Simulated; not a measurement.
**Single-point calculation, with input and output: Si23O47**

System: Si23O47 (defect cell, 70 atoms in the cell).
Method: DFT, r2SCAN, PAW, plane waves.

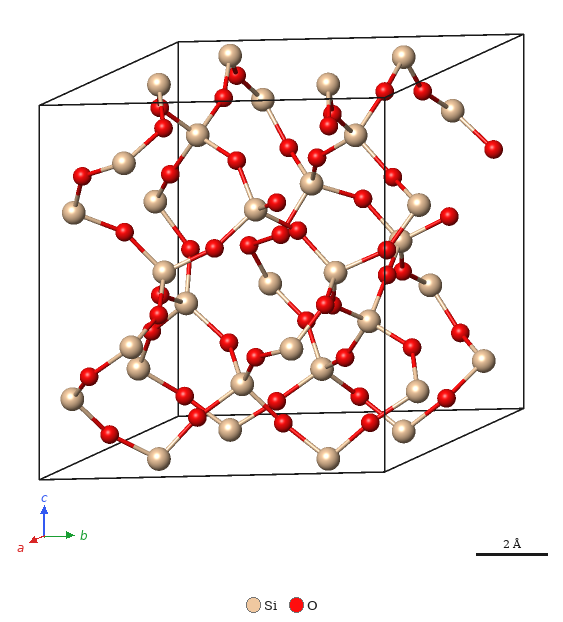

**Figure 1.** The structure as given in the input (ball-and-stick view of the cell of the calculation, seen slightly off an axis). Near neighbours in the crystal (not all of them lie inside the picture): Si has 4 O at 1.60 to 1.70 Å; O has 2 Si at 1.60 to 1.70 Å; O has 1 O at 1.47 Å and 1 Si at 1.69 to 1.70 Å.

Input file
```yaml
crystal:
  lattice:
    - [9.901639, 0.000000, 0.000000]
    - [-4.950819, 8.575071, 0.000000]
    - [0.000000, 0.000000, 10.885880]
  atoms:
    - { symbol: Si, position: [0.229676, 0.976967, 0.166219] }
    - { symbol: Si, position: [0.293825, 0.051698, 0.622100] }
    - { symbol: Si, position: [0.253559, 0.518247, 0.158341] }
    - { symbol: Si, position: [0.222287, 0.475387, 0.649004] }
    - { symbol: Si, position: [0.785959, 0.009219, 0.178758] }
    - { symbol: Si, position: [0.733301, 0.992194, 0.668018] }
    - { symbol: Si, position: [0.694641, 0.464685, 0.193541] }
    - { symbol: Si, position: [0.764799, 0.531655, 0.670582] }
    - { symbol: Si, position: [0.022481, 0.275134, 0.352068] }
    - { symbol: Si, position: [0.977340, 0.235797, 0.836732] }
    - { symbol: Si, position: [0.985574, 0.724160, 0.332209] }
    - { symbol: Si, position: [0.037539, 0.809705, 0.805614] }
    - { symbol: Si, position: [0.448998, 0.203607, 0.373350] }
    - { symbol: Si, position: [0.517541, 0.264225, 0.833246] }
    - { symbol: Si, position: [0.520787, 0.761940, 0.326144] }
    - { symbol: Si, position: [0.493221, 0.711982, 0.819231] }
    - { symbol: Si, position: [0.247472, 0.249600, 0.000227] }
    - { symbol: Si, position: [0.260018, 0.757224, 0.987713] }
    - { symbol: Si, position: [0.253990, 0.745890, 0.495770] }
    - { symbol: Si, position: [0.744373, 0.243371, 0.007083] }
    - { symbol: Si, position: [0.746575, 0.259719, 0.505718] }
    - { symbol: Si, position: [0.761658, 0.740879, 0.000094] }
    - { symbol: Si, position: [0.758979, 0.760679, 0.496787] }
    - { symbol: O, position: [0.206778, 0.101715, 0.086858] }
    - { symbol: O, position: [0.177302, 0.596711, 0.070154] }
    - { symbol: O, position: [0.192726, 0.612461, 0.600677] }
    - { symbol: O, position: [0.748205, 0.102115, 0.075954] }
    - { symbol: O, position: [0.715917, 0.132365, 0.610514] }
    - { symbol: O, position: [0.696976, 0.584474, 0.087635] }
    - { symbol: O, position: [0.689784, 0.623624, 0.600158] }
    - { symbol: O, position: [0.340002, 0.059999, 0.283377] }
    - { symbol: O, position: [0.434874, 0.151677, 0.717154] }
    - { symbol: O, position: [0.418454, 0.651232, 0.214177] }
    - { symbol: O, position: [0.373265, 0.551925, 0.742465] }
    - { symbol: O, position: [0.941901, 0.120494, 0.262811] }
    - { symbol: O, position: [0.851489, 0.064499, 0.784041] }
    - { symbol: O, position: [0.838246, 0.561184, 0.288149] }
    - { symbol: O, position: [0.936447, 0.662184, 0.715910] }
    - { symbol: O, position: [0.339511, 0.171738, 0.500045] }
    - { symbol: O, position: [0.393014, 0.289421, 0.911062] }
    - { symbol: O, position: [0.411057, 0.770119, 0.431134] }
    - { symbol: O, position: [0.406975, 0.761511, 0.920723] }
    - { symbol: O, position: [0.890997, 0.301655, 0.415316] }
    - { symbol: O, position: [0.896320, 0.317777, 0.915194] }
    - { symbol: O, position: [0.924603, 0.797215, 0.437837] }
    - { symbol: O, position: [0.920213, 0.806359, 0.914767] }
    - { symbol: O, position: [0.119673, 0.252975, 0.471344] }
    - { symbol: O, position: [0.093316, 0.206553, 0.921610] }
    - { symbol: O, position: [0.119771, 0.697720, 0.392766] }
    - { symbol: O, position: [0.156811, 0.770838, 0.878841] }
    - { symbol: O, position: [0.594028, 0.186596, 0.420023] }
    - { symbol: O, position: [0.591189, 0.184070, 0.920449] }
    - { symbol: O, position: [0.628280, 0.699473, 0.388748] }
    - { symbol: O, position: [0.624285, 0.697473, 0.898462] }
    - { symbol: O, position: [0.134309, 0.425272, 0.269521] }
    - { symbol: O, position: [0.069899, 0.347940, 0.721509] }
    - { symbol: O, position: [0.060064, 0.841003, 0.215189] }
    - { symbol: O, position: [0.134704, 0.967423, 0.715431] }
    - { symbol: O, position: [0.534383, 0.361628, 0.279638] }
    - { symbol: O, position: [0.655609, 0.432851, 0.785283] }
    - { symbol: O, position: [0.638927, 0.933991, 0.272551] }
    - { symbol: O, position: [0.569670, 0.850506, 0.717790] }
    - { symbol: O, position: [0.292690, 0.402806, 0.081280] }
    - { symbol: O, position: [0.251099, 0.397786, 0.519294] }
    - { symbol: O, position: [0.311543, 0.902144, 0.082160] }
    - { symbol: O, position: [0.300554, 0.905576, 0.565686] }
    - { symbol: O, position: [0.739316, 0.352662, 0.114950] }
    - { symbol: O, position: [0.782001, 0.419464, 0.572386] }
    - { symbol: O, position: [0.800934, 0.878054, 0.100525] }
    - { symbol: O, position: [0.795731, 0.924208, 0.559824] }
  symmetry: { detect: false }
kpoints:
  mp_grid: { grid: [1, 1, 1], shift: [0.25, 0.25, 0.25] }
hamiltonian:
  xc: r2scan
scf:
  occupations: { method: fermi_dirac, width: 0.01 }
output:
  forces: true
  eigenvalues: true
  populations: true
  eigenstates: { kpoints: [[0.25, 0.25, 0.25]], e_range: [-6.0, 6.0], localisation: true }
```

Launched with:
```bash
dft run in.yaml --threads 4 --pin off --max-ram 42750MiB --runs-dir r --events-out ev --progress --plain --backend cuda --devices 0, --max-vram 37GiB
```

What the program printed
```
Pseudopotentials: kind: paw
Functional definition: r2SCAN
  parameter k0 = 0.174
  parameter k1 = 0.065
  parameter a1 = 4.9479
  exchange = r2scan_x(k0 = k0, k1 = k1, a1 = a1)
  correlation = r2scan_c
Crystal: 70 atoms, lattice volume = 924.290 Å³
Basis set: ecut = 500 eV, 23415 PW (Γ), exchange–correlation on 300×300×320 points (64 copies of the dense FFT grid, shifted against one another)
Bands: 257, of which v1, the nominal top of the filled ones, is band 187 counted from 1 (186 counted from 0)
Symmetry: 1 space group operations
k-points: 1
Non-local potential: Si, projectors of the file, l = 0: 2, l = 1: 2, l = 2: 2
Non-local potential: O, projectors of the file, l = 0: 2, l = 1: 2, l = 2: 1
PAW form: soft (Blöchl's): semilocal exchange-correlation on the pseudo side does not see the compensation charge
PAW frozen core: Si, regenerated for the run's functional (the file was generated under x = pbe(κ = 0.804, μ = 0.2195149727645171), c = pbe(β = 0.06672455060314922))
PAW frozen core: O, regenerated for the run's functional (the file was generated under x = pbe(κ = 0.804, μ = 0.2195149727645171), c = pbe(β = 0.06672455060314922))
PAW one-centre angular grid: Si, 302 points (default); XC on 160 Gauss nodes
PAW one-centre angular grid: O, 302 points (default); XC on 160 Gauss nodes
Initial density: superposition of atomic densities (neutral atoms: chi_scale 0, normalization atom), corrected by the library's trained network
Initial wavefunctions: pseudopotential atomic-orbital guess
Functional: x = r2scan, c = r2scan; τ floored in thin density (d = 2e-4 eV/Å³)
SCF iter   1: F=—  HF=-41500.054504 eV  |F-HF|=—  |Δ(HF+E_count)|=         —  Δρ=7.27e-3  dr2=4.99e-1  dr2_τ=5.78e0  ethr=1.77e-3  ⟨swp⟩=6.0  Hψ=1152  notcnv=0  defer=38
preconditioner: auto → Resta (q_TF=auto, 2.346 Å⁻¹)  ε∞=2.8  [insulator: Δε(μ)=4.551 eV  Ē_g=17.682 eV  σ=0.010 eV  W_gap=1.00  n_scr=212 (ndim 8)  ℏωp=23.6 eV  f_vac=0.142  D(μ)=0.00/eV (n_scr^D=0)  ε∞_Penn≈2.8]
SCF iter   2: F=—  HF=-41501.950596 eV  |F-HF|=—  |Δ(HF+E_count)|=    1.90e0  Δρ=4.73e-3  dr2=1.37e-1  dr2_τ=1.15e-2  ethr=1.34e-4  ⟨swp⟩=3.0  Hψ=494  notcnv=0  defer=64
SCF iter   3: F=—  HF=-41501.933497 eV  |F-HF|=—  |Δ(HF+E_count)|=   1.71e-2  Δρ=8.58e-4  dr2=7.10e-3  dr2_τ=1.63e-3  ethr=3.66e-5  ⟨swp⟩=2.0  Hψ=339  notcnv=0  defer=64
SCF iter   4: F=—  HF=-41501.932784 eV  |F-HF|=—  |Δ(HF+E_count)|=   7.13e-4  Δρ=3.04e-4  dr2=4.97e-4  dr2_τ=6.52e-5  ethr=1.90e-6  ⟨swp⟩=2.0  Hψ=382  notcnv=0  defer=64
SCF iter   5: F=—  HF=-41501.932453 eV  |F-HF|=—  |Δ(HF+E_count)|=   3.32e-4  Δρ=9.73e-5  dr2=6.94e-5  dr2_τ=9.43e-6  ethr=1.33e-7  ⟨swp⟩=2.0  Hψ=365  notcnv=0  defer=64
SCF iter   6: F=—  HF=-41501.932644 eV  |F-HF|=—  |Δ(HF+E_count)|=   1.91e-4  Δρ=3.90e-5  dr2=1.47e-5  dr2_τ=7.44e-7  ethr=1.85e-8  ⟨swp⟩=2.0  Hψ=338  notcnv=0  defer=64
SCF iter   7: F=—  HF=-41501.932647 eV  |F-HF|=—  |Δ(HF+E_count)|=   3.28e-6  Δρ=1.21e-5  dr2=1.38e-6  dr2_τ=1.29e-7  ethr=3.92e-9  ⟨swp⟩=2.0  Hψ=380  notcnv=0  defer=64
SCF iter   8: F=—  HF=-41501.932648 eV  |F-HF|=—  |Δ(HF+E_count)|=   7.68e-7  Δρ=1.00e-5  dr2=7.70e-7  dr2_τ=8.41e-8  ethr=3.69e-10  ⟨swp⟩=3.0  Hψ=381  notcnv=0  defer=64
SCF iter   9: F=-41501.932648 eV  HF=-41501.932648 eV  |F-HF|=1.77e-9  |Δ(HF+E_count)|=   1.20e-7  Δρ=2.12e-6  dr2=3.98e-8  dr2_τ=2.34e-9  ethr=2.67e-11  ⟨swp⟩=13.0  Hψ=1741  notcnv=0
SCF 1 converged in 9 iterations: F = -41501.932648 eV  dr2 = 3.98e-8
  greatest PAW one-centre occupation: 0.873 electrons in one spin orbital (limit 2), on the O atom at site 46 (counted from 0), in its partial waves of l = 0
```

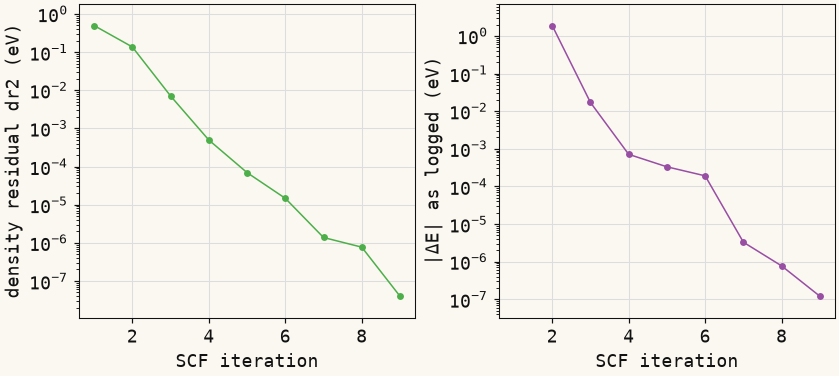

**Figure 2.** Convergence of the self-consistent field: density residual dr2 and size of the energy change against the SCF iteration. The residual falls at every step.

```
NSCF: frozen V_eff on 1 k-points
SCF converged after 9 iterations
Free energy (F): -41501.932648 eV
Harris-Foulkes:  -41501.932648 eV  (|F-HF|=1.77e-9)
Internal energy: -41501.932648 eV  (E = F + TS)
E sigma→0 (E₀):  -41501.932648 eV
Fermi energy:    4.799517 eV
--- Per-component energies (eV) ---
  E_band       = -2023.962837
  E_kinetic    = 9452.904476
  E_local      = -24004.517250  (includes V_loc(G=0)·N_el)
  E_nonlocal   = 2749.581467
  E_hartree    = 8712.528975
  E_xc         = -4661.500974
  E_vxc        = -6179.183364  (∫ρ·V_xc dr)
  E_paw        = -19515.915462  (= ΣΔE_a)
  E_vpaw       = -1857.577329  (= ΣTr[D̂ρ^β])
  E_aug_tail   = 0.049528  (compensation charges beyond the density's cutoff)
  E_vtau       = 389.702344  (kinetic-family band-sum trace: ∫τ·v_τ [+ j·A + Jᵃ·Aᵃ] dr)
  E_ewald      = -14231.804224
  E_core_change = -3.259182  (= ΣΔE_core)
  E_smearing   = -0.000000  (= −TS)
  E_closure    = 0.000000  (closes the sum)
  Σ components = -41501.932648   (vs F -41501.932648, Δ=0.00e0)
--- Forces (eV/Å), atoms counted from 1 ---
  atom   1  Si    -0.00057102     0.02512580     0.01588807
  atom   2  Si     0.13442266    -0.01399532     0.00759669
  atom   3  Si     0.03901976    -0.01624405     0.02036620
  atom   4  Si    -0.09030959     0.04153649     0.03981058
  atom   5  Si    -0.04879582    -0.01311431    -0.05865734
  atom   6  Si    -0.04102020     0.01738780     0.00979678
  atom   7  Si     0.08884859     0.03239922    -0.01817200
  atom   8  Si     0.02481319     0.00928691     0.00047445
  atom   9  Si    -0.07255461     0.04474772    -0.01288757
  atom  10  Si     0.05265855    -0.02060081    -0.01466329
  atom  11  Si     0.02004476    -0.03403411    -0.00386751
  atom  12  Si     0.03952869    -0.10110605     0.01624650
  atom  13  Si     0.07460947    -0.11330908    -0.02024544
  atom  14  Si    -0.01617529    -0.02856691    -0.01311006
  atom  15  Si    -0.00954369     0.02334392    -0.00489215
  atom  16  Si    -0.00015340     0.04842393     0.04626434
  atom  17  Si    -0.00642307     0.00256618    -0.00793836
  atom  18  Si     0.04421686     0.03864894    -0.04492247
  atom  19  Si     0.00604227     0.03535824     0.04880426
  atom  20  Si    -0.00166260    -0.06595841     0.04306761
  atom  21  Si    -0.01346971    -0.01219190    -0.03522649
  atom  22  Si    -0.03235985     0.01991559     0.00525850
  atom  23  Si     0.00333522     0.01888856    -0.00713194
  atom  24  O      0.10891830     0.03741952    -0.01295103
  atom  25  O      0.17934766     0.11515134     0.00747006
  atom  26  O      0.19218551    -0.04625211    -0.10842796
  atom  27  O      0.02792614     0.08904676     0.04320192
  atom  28  O      0.11142007    -0.00877546    -0.08445013
  atom  29  O      0.07344693     0.02020564     0.04796241
  atom  30  O      0.21480393     0.08513612    -0.05548290
  atom  31  O     -0.06146764     0.06315743    -0.05912106
  atom  32  O     -0.09671069     0.03428533     0.05295655
  atom  33  O     -0.09312110    -0.01434987     0.10538057
  atom  34  O     -0.12035608     0.07796699    -0.03711702
  atom  35  O     -0.12507298     0.06752345     0.01866697
  atom  36  O     -0.09466559     0.13045885    -0.11633232
  atom  37  O     -0.05758264     0.11397144    -0.07354841
  atom  38  O     -0.16269576     0.02767246     0.07076218
  atom  39  O      0.15376809    -0.09124501    -0.01262758
  atom  40  O      0.01890779    -0.11069341     0.02203047
  atom  41  O     -0.03404969    -0.06759102    -0.08052580
  atom  42  O     -0.06672264    -0.09099430    -0.04647963
  atom  43  O      0.09010824    -0.12021944     0.05023808
  atom  44  O     -0.00139815    -0.21756920     0.01908818
  atom  45  O     -0.07555283    -0.17578252    -0.08261166
  atom  46  O      0.01189952    -0.07869969    -0.05661786
  atom  47  O     -0.22099867    -0.10263925    -0.23349475
  atom  48  O     -0.01083105     0.13366560     0.00141096
  atom  49  O     -0.05083906     0.12395711     0.07383481
  atom  50  O     -0.03169904     0.04628190     0.07481724
  atom  51  O     -0.07505735     0.15249842     0.08642352
  atom  52  O      0.02624807     0.20962233     0.00215861
  atom  53  O     -0.05277063     0.20888340     0.07209367
  atom  54  O     -0.05020057     0.09095007     0.00931061
  atom  55  O      0.07640008    -0.11275802    -0.03136563
  atom  56  O      0.11197180     0.02653702     0.05007088
  atom  57  O      0.14820716     0.01135574     0.12083508
  atom  58  O      0.08279441    -0.06471710     0.00526460
  atom  59  O      0.09675077    -0.04784734     0.01458130
  atom  60  O      0.03332017    -0.09648183    -0.12553085
  atom  61  O      0.14130525    -0.15441390    -0.05796471
  atom  62  O      0.15456462     0.00524239     0.07637202
  atom  63  O     -0.12924901    -0.05351604    -0.01138070
  atom  64  O     -0.02717027     0.22431063     0.23148937
  atom  65  O     -0.16818432    -0.11606231    -0.01792527
  atom  66  O     -0.10171347    -0.02168785    -0.03210973
  atom  67  O     -0.05572376    -0.02161245    -0.06182990
  atom  68  O     -0.06970794    -0.06745958     0.05769814
  atom  69  O     -0.11072051    -0.00328948    -0.00831840
  atom  70  O     -0.10453815    -0.14918604     0.08023349
  max |Σ_I F_I| component: 3.49e-5 eV/Å
--- Band table (eV) ---
  k-point 0: bands = ["-19.5674", "-18.4762", "-18.3641", "-18.3218", "-18.2210", "-18.1778", "-18.0979", "-18.0085", "-17.9504", "-17.8512", "-17.8296", "-17.8014", "-17.6390", "-17.5775", "-17.4996", "-17.4347", "-17.3363", "-17.2183", "-17.1060", "-17.0767", "-17.0184", "-17.0089", "-16.9531", "-16.8514", "-16.7158", "-16.6984", "-16.6857", "-16.6734", "-16.6664", "-16.6536", "-16.6432", "-16.6365", "-16.6255", "-16.6171", "-16.6120", "-16.6008", "-16.5742", "-16.5596", "-16.5437", "-16.5139",
      "-16.4788", "-16.4108", "-16.3714", "-16.3174", "-16.2983", "-16.1337", "-13.8021", "-7.4253", "-7.1972", "-7.1566", "-7.0478", "-6.9325", "-6.8414", "-6.6619", "-6.3217", "-6.1455", "-5.9907", "-5.9766", "-5.7737", "-5.5373", "-5.4721", "-5.3160", "-5.0089", "-4.8747", "-4.8364", "-4.7537", "-4.5832", "-4.4384", "-4.2534", "-4.2122", "-4.0793", "-3.9094", "-3.8892", "-3.8724", "-3.8267", "-3.7588", "-3.7385", "-3.7056", "-3.6701", "-3.6433",
      "-3.6221", "-3.5596", "-3.5396", "-3.4888", "-3.4498", "-3.3994", "-3.3480", "-3.2627", "-3.2547", "-3.1895", "-3.1787", "-3.0849", "-3.0360", "-2.2608", "-1.8168", "-1.6708", "-1.5593", "-1.5266", "-1.4840", "-1.4781", "-1.4115", "-1.3760", "-1.3463", "-1.3261", "-1.3053", "-1.2351", "-1.2212", "-1.1551", "-1.1346", "-1.1006", "-1.0327", "-0.9943", "-0.9756", "-0.9265", "-0.8992", "-0.8242", "-0.8065", "-0.7623", "-0.7353", "-0.6965",
      "-0.6370", "-0.6218", "-0.5601", "-0.5288", "-0.4632", "-0.4406", "-0.4231", "-0.3903", "-0.3478", "-0.3319", "-0.2782", "-0.2205", "-0.1815", "-0.1570", "-0.0908", "-0.0556", "-0.0383", "-0.0100", "0.0254", "0.0754", "0.1012", "0.1167", "0.1565", "0.1899", "0.2110", "0.2521", "0.2701", "0.3278", "0.3559", "0.3946", "0.4177", "0.4552", "0.4828", "0.5060", "0.5199", "0.5778", "0.6354", "0.6836", "0.7444", "0.7918",
      "0.8339", "0.8610", "0.8819", "0.9181", "0.9487", "0.9961", "1.0397", "1.0705", "1.0886", "1.1254", "1.1574", "1.2095", "1.2159", "1.2759", "1.2993", "1.3977", "1.4210", "1.4851", "1.5160", "1.5507", "1.5732", "1.5806", "1.6479", "1.7110", "1.7209", "1.9951", "2.5277", "7.0713", "8.1468", "8.9764", "9.2644", "9.4602", "9.6280", "10.2331", "10.3276", "10.5849", "10.7015", "10.7915", "10.9509", "11.0753",
      "11.1394", "11.2036", "11.2863", "11.3468", "11.3702", "11.4666", "11.4843", "11.5136", "11.6971", "11.7221", "11.8112", "11.8195", "11.8953", "11.9542", "12.0022", "12.0761", "12.1261", "12.1993", "12.2101", "12.2500", "12.2598", "12.3343", "12.3739", "12.4548", "12.4840", "12.5347", "12.6241", "12.6866", "12.7130", "12.7816", "12.8088", "12.8636", "12.9316", "12.9776", "13.0104", "13.0746", "13.1107", "13.1978", "13.2253", "13.2727",
      "13.3495", "13.4340", "13.5200", "13.5654", "13.5921", "13.6786", "13.7153", "13.8079", "13.8737", "13.9647", "13.9838", "14.0791", "14.1214", "14.1567", "14.2302", "14.2873", "14.3403"]
--- Löwdin populations: 70 sites ---
  site symbol       q [e]
     0     Si      2.1408
     1     Si      2.1445
     2     Si      2.1400
     3     Si      2.1538
     4     Si      2.1425
     5     Si      2.1411
     6     Si      2.1496
     7     Si      2.1446
     8     Si      2.1500
     9     Si      2.1409
    10     Si      2.1437
    11     Si      2.1528
    12     Si      2.1473
    13     Si      2.1400
    14     Si      2.1403
    15     Si      2.1415
    16     Si      2.1379
    17     Si      2.1405
    18     Si      2.1372
    19     Si      2.1397
    20     Si      2.1377
    21     Si      2.1462
    22     Si      2.1544
    23      O      6.8236
    24      O      6.8190
    25      O      6.8168
    26      O      6.8300
    27      O      6.8249
    28      O      6.8155
    29      O      6.8215
    30      O      6.8251
    31      O      6.8220
    32      O      6.8238
    33      O      6.8105
    34      O      6.8119
    35      O      6.8220
    36      O      6.8220
    37      O      6.8215
    38      O      6.7972
    39      O      6.8238
    40      O      6.8264
    41      O      6.8271
    42      O      6.8204
    43      O      6.8177
    44      O      6.8210
    45      O      6.8151
    46      O      6.4044
    47      O      6.8258
    48      O      6.8212
    49      O      6.8252
    50      O      6.8231
    51      O      6.8188
    52      O      6.8209
    53      O      6.8178
    54      O      6.8186
    55      O      6.8199
    56      O      6.8209
    57      O      6.8086
    58      O      6.8074
    59      O      6.8208
    60      O      6.8206
    61      O      6.8226
    62      O      6.8247
    63      O      6.4148
    64      O      6.8184
    65      O      6.8269
    66      O      6.8254
    67      O      6.8255
    68      O      6.8184
    69      O      6.8194
  spilling = 0.013272 (of n_electrons = 374.000000)
```

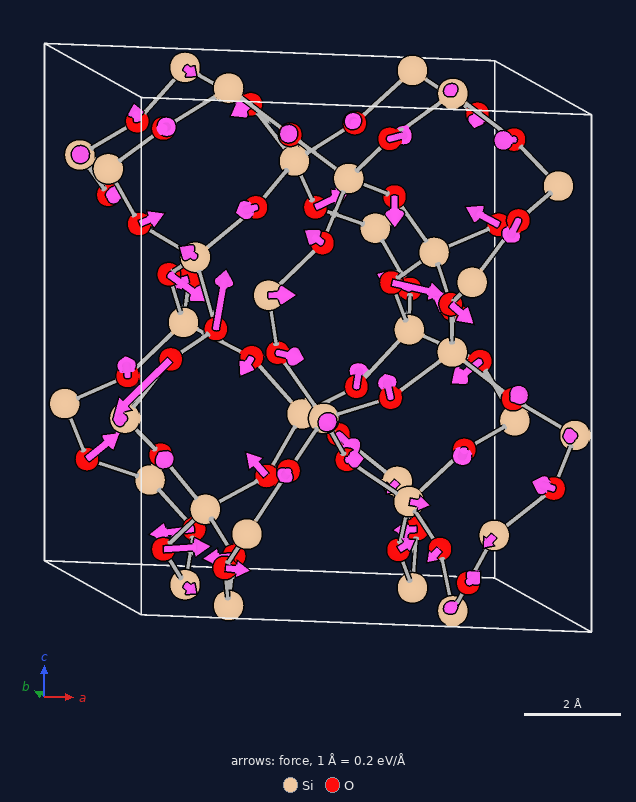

**Figure 3.** Forces on the atoms as pink arrows (ball-and-stick view of the cell of the calculation, seen slightly off an axis); the smallest are left out. The largest act on O47 (0.34 eV/Å); O64 (0.32 eV/Å); O30 (0.24 eV/Å); O26, O53 (0.23 eV/Å), among others. Atoms are counted from 1 in the order of the input and aren't labelled in the picture. 

Key numbers

| quantity | value |
| --- | --- |
| outcome | converged |
| electrons treated | 374 |
| free energy | −41501.9326 eV |
| Fermi energy | 4.800 eV |
| largest force (length of the vector) | 0.337 eV/Å |
| hardware | 1 × NVIDIA H100 80GB HBM3, 4 threads of AMD EPYC, 45 GiB of memory available, shared host |
| wall time | 7.3 s (CPU time 13 s) |
| peak memory | 2.7 GiB |

The k-point mesh is coarse for a cell of this size, so the results may not be converged.
